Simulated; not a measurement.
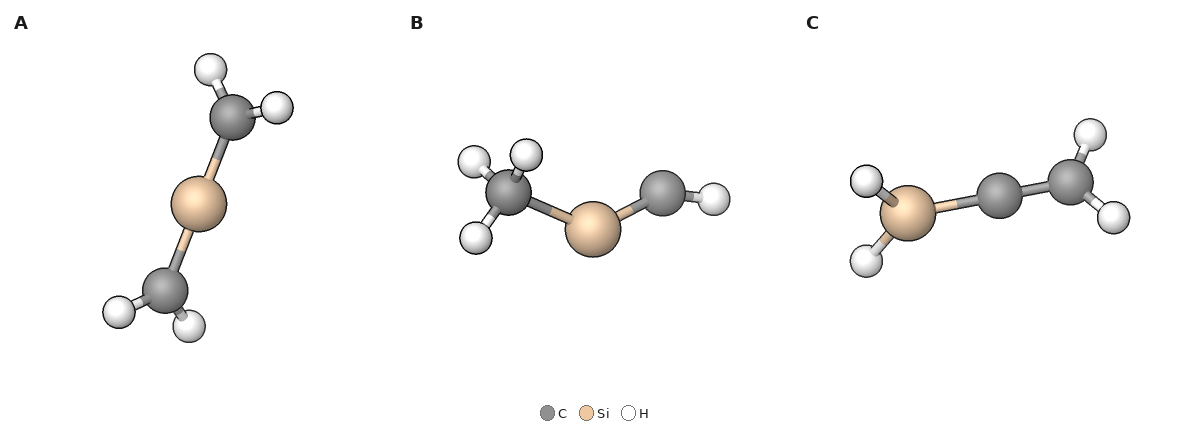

3 stationary structures of one formula. Geometries: PBE0-D4/def2-TZVP. Electronic energies: RHF-CCSD(T) (frozen core)/def2-TZVPP, without zero-point energy. No frequency run is at hand to confirm each as a minimum. Each is one conformer, not always the lowest.

Rank them by energy, lowest first.

Answer. C is lowest (C2v); A lies 13.3 kcal/mol above it (D2d), B lies 17.1 kcal/mol above it (Cs).

Timing: 3 timed runs behind this (CCSD(T)/def2-TZVPP; inputs of 7 atoms) took 16 to 19 s of wall time each, on 2 threads of Arm Neoverse V1. The hosts were shared with other jobs. The program was a development build.
